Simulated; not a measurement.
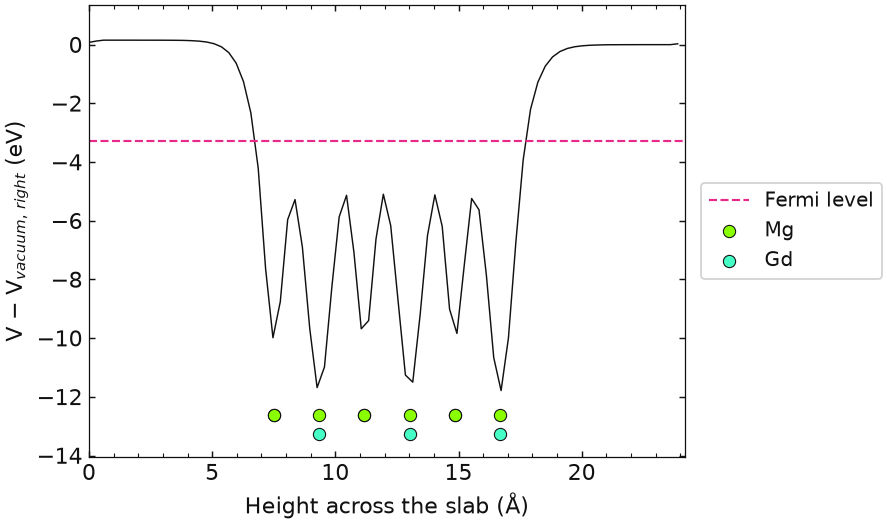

Plane-averaged electrostatic potential energy of an electron across the slab; circles at the bottom mark the heights of the atoms.

System: a (100) slab cut from GdMg₃ (Fm-3m), unrelaxed, ended by GdMg above and Mg below, 12 atoms in the cell.

Level of theory: DFT PBE, scalar-relativistic, plane waves, PAW, spin-polarised, 7×7×1 k mesh, 420 eV cutoff, Gaussian smearing of 0.1 eV.

### What is the work function?

The work function is 3.27 eV at the right face and 3.42 eV at the left.

### How thick are slab and vacuum?

The outermost atoms are 9.2 Å apart, which leaves 15.0 Å of vacuum in a cell 24.2 Å high.

### Do the two faces differ, and what does that say about the slab's dipole?

The vacuum levels differ by 0.15 eV, so the slab carries a dipole along its normal.

The run may have settled in a state above the lowest, so this need not be the ground state. The atoms aren't at rest in this cell (largest force 0.4 eV/Å), so the relaxed material can differ. Spin-orbit coupling is left out, which matters for Gd.

Time and hardware: the PBE single point behind this (12 atoms in its input) took 12 min of wall time on 4 threads of Arm Neoverse V1, with a peak memory of 3.3 GiB. The host was shared with other jobs. The program was a development build.
